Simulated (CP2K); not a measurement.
# GFN1-xTB run of [MoBrO3]− ([MoO3Br]-)

What is the energy change on altering one bond length of [MoBrO3]− ([MoO3Br]-) at GFN1-xTB? 

Program for the calculation: CP2K 2026.2.

1 further run of the same task is left out (set aside as unsound or not needed).

## (1) The system as given

[MoBrO3]−: 5 atoms, total charge -1, spin state singlet. As SMILES, `[O]=[Mo-](=[O])(=[O])[Br]`. Geometry: a GFN2-xTB relaxation, a rough one for these elements and not checked as a minimum.

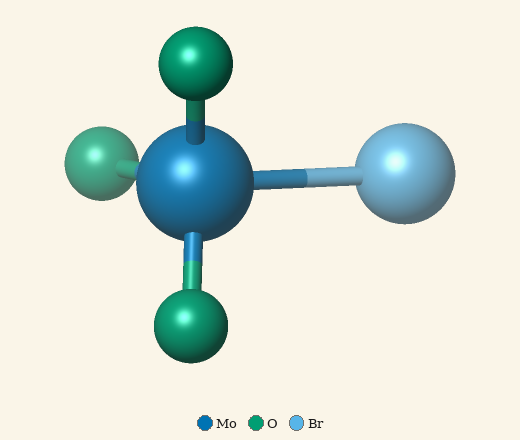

Viewed from a chosen angle; molybdenum blue, oxygen teal, bromine blue.

## (2) A single-point energy at GFN1-xTB

Input file molecule.pdb:

```
HETATM    1 Mo   MOL A   1       0.121   0.212   0.088  1.00  0.00          MO
HETATM    2 O    MOL A   1       0.037   0.033   1.728  1.00  0.00           O
HETATM    3 O    MOL A   1       1.635   0.065  -0.557  1.00  0.00           O
HETATM    4 O    MOL A   1      -0.788   1.445  -0.531  1.00  0.00           O
HETATM    5 Br   MOL A   1      -1.005  -1.755  -0.727  1.00  0.00          BR
END
```

Input file gas.inp:

```
&GLOBAL
  PROJECT gas
  RUN_TYPE ENERGY
  PRINT_LEVEL MEDIUM
&END GLOBAL

&FORCE_EVAL
  METHOD QUICKSTEP
  &DFT
    CHARGE -1
    # Quickstep
    &QS
      METHOD XTB
      EPS_DEFAULT 1.0E-10
      &XTB
        GFN_TYPE TBLITE
        &TBLITE
          METHOD GFN1
        &END TBLITE
        CHECK_ATOMIC_CHARGES F
      &END XTB
    &END QS
    &POISSON
      PERIODIC NONE
      POISSON_SOLVER ANALYTIC
    &END POISSON
    # self-consistent field
    &SCF
      SCF_GUESS ATOMIC
      EPS_SCF 1.0E-07
      MAX_SCF 150
      ADDED_MOS 2
      &DIAGONALIZATION
        ALGORITHM STANDARD
      &END DIAGONALIZATION
      &MIXING
        METHOD DIRECT_P_MIXING
        ALPHA 0.4
      &END MIXING
      &SMEAR ON
        METHOD FERMI_DIRAC
        ELECTRONIC_TEMPERATURE [K] 300
      &END SMEAR
    &END SCF
    # extra output
    &PRINT
      &MOMENTS
        PERIODIC F
        REFERENCE COM
        MAX_MOMENT 1
      &END MOMENTS
      &MO ON
        ENERGIES T
        OCCUPATION_NUMBERS T
        NDIGITS 6
        &EACH
          QS_SCF 0
        &END EACH
        ADD_LAST NUMERIC
      &END MO
      &HIRSHFELD OFF
      &END HIRSHFELD
    &END PRINT
  &END DFT
  # atoms, cell and kinds
  &SUBSYS
    &CELL
      ABC 12.6 13.2 12.5
      PERIODIC NONE
    &END CELL
    &TOPOLOGY
      COORD_FILE_NAME molecule.pdb
      COORD_FILE_FORMAT PDB
      CONN_FILE_FORMAT OFF
      &CENTER_COORDINATES
      &END CENTER_COORDINATES
    &END TOPOLOGY
  &END SUBSYS
&END FORCE_EVAL
```

Run with:

```bash
$ OMP_NUM_THREADS=1 cp2k.psmp -i gas.inp -o gas.out
```

Log:

```text
CP2K| version string:                                       CP2K version 2026.2
[...]
 GLOBAL| Method name                                                        CP2K
[...]
 GLOBAL| Run type                                                         ENERGY
[...]
                             - Atoms:                                          5
[...]
                             - Spherical basis functions:                     30
[...]
 Number of electrons:                                                         32
[...]
  *** SCF run converged in    14 steps ***
[...]
  Fermi energy:                                                -0.01331005690090
[...]
 TB_DIPOLE| Moment [Debye]         -2.08965307      -3.63961623      -1.50829063
 TB_DIPOLE| Derivative [a.u.]       0.00000000       0.00000000       0.00000000
[...]
 ENERGY| Total FORCE_EVAL ( QS ) energy [hartree]            -20.550297168817682
[...]
```

Run time: 0.47 s. Hardware: 1 thread of Arm Neoverse N1, shared host; peak memory 0.14 GiB.

## (3) The distorted shape, same level

Input file molecule.pdb:

```
HETATM    1 Mo   MOL A   1       0.303  -0.034   0.211  1.00  0.00          MO
HETATM    2 O    MOL A   1       0.219  -0.213   1.851  1.00  0.00           O
HETATM    3 O    MOL A   1       1.817  -0.181  -0.433  1.00  0.00           O
HETATM    4 O    MOL A   1      -0.788   1.445  -0.531  1.00  0.00           O
HETATM    5 Br   MOL A   1      -0.823  -2.002  -0.603  1.00  0.00          BR
END
```

Input file mol.inp:

```
&GLOBAL
  PROJECT_NAME mol
  RUN_TYPE ENERGY
  PRINT_LEVEL MEDIUM
&END GLOBAL

&FORCE_EVAL
  METHOD Quickstep
  &DFT
    CHARGE -1
    &QS
      METHOD XTB
      EPS_DEFAULT 1.0E-10
      &XTB
        GFN_TYPE TBLITE
        &TBLITE
          METHOD GFN1
        &END TBLITE
        CHECK_ATOMIC_CHARGES F
      &END XTB
    &END QS
    &POISSON
      PERIODIC NONE
      POISSON_SOLVER ANALYTIC
    &END POISSON
    &SCF
      SCF_GUESS ATOMIC
      EPS_SCF 1.0E-07
      MAX_SCF 150
      ADDED_MOS 2
      &DIAGONALIZATION
        ALGORITHM STANDARD
      &END DIAGONALIZATION
      &MIXING
        METHOD DIRECT_P_MIXING
        ALPHA 0.4
      &END MIXING
      &SMEAR ON
        METHOD FERMI_DIRAC
        ELECTRONIC_TEMPERATURE [K] 300
      &END SMEAR
    &END SCF
    &PRINT
      &MOMENTS
        PERIODIC F
        REFERENCE COM
        MAX_MOMENT 1
      &END MOMENTS
      &MO ON
        ENERGIES T
        OCCUPATION_NUMBERS T
        NDIGITS 6
        &EACH
          QS_SCF 0
        &END EACH
        ADD_LAST NUMERIC
      &END MO
      &HIRSHFELD OFF
      &END HIRSHFELD
    &END PRINT
  &END DFT
  &SUBSYS
    &CELL
      ABC 12.6 13.4 12.5
      PERIODIC NONE
    &END CELL
    &TOPOLOGY
      COORD_FILE_NAME molecule.pdb
      COORD_FILE_FORMAT PDB
      CONN_FILE_FORMAT OFF
      &CENTER_COORDINATES
      &END CENTER_COORDINATES
    &END TOPOLOGY
  &END SUBSYS
&END FORCE_EVAL
```

Run with:

```bash
$ OMP_NUM_THREADS=1 cp2k.psmp -i mol.inp -o mol.out
```

Log:

```text
CP2K| version string:                                       CP2K version 2026.2
[...]
 GLOBAL| Method name                                                        CP2K
[...]
 GLOBAL| Run type                                                         ENERGY
[...]
                             - Atoms:                                          5
[...]
                             - Spherical basis functions:                     30
[...]
 Number of electrons:                                                         32
[...]
  *** SCF run converged in    22 steps ***
[...]
  Fermi energy:                                                -0.07351686921357
[...]
 TB_DIPOLE| Moment [Debye]         -1.16011077      -5.04307192      -0.88420458
 TB_DIPOLE| Derivative [a.u.]       0.00000000       0.00000000       0.00000000
[...]
 ENERGY| Total FORCE_EVAL ( QS ) energy [hartree]            -20.515616787715913
[...]
```

Run time: 0.49 s. Hardware: 1 thread of Arm Neoverse N1, shared host; peak memory 0.14 GiB.

## (4) Results

Level: GFN1-xTB.

| quantity | value |
| --- | --- |
| first shape: total energy | -20.55030 Eh |
| first shape: HOMO energy | -5.36 eV |
| first shape: LUMO energy | 0.52 eV |
| first shape: HOMO–LUMO gap | 5.88 eV |
| distorted shape: total energy | -20.51562 Eh |
| distorted shape: HOMO energy | -5.04 eV |
| distorted shape: LUMO energy | -1.12 eV |
| distorted shape: HOMO–LUMO gap | 3.92 eV |
| energy change with the Mo1–O4 bond stretched from 1.652 to 1.982 Å | 0.944 eV |

**Reading.** With the Mo1–O4 bond stretched from 1.652 to 1.982 Å the energy rises by 0.94 eV (91.1 kJ/mol). The first shape isn't relaxed at this level, so the change isn't measured from a minimum.
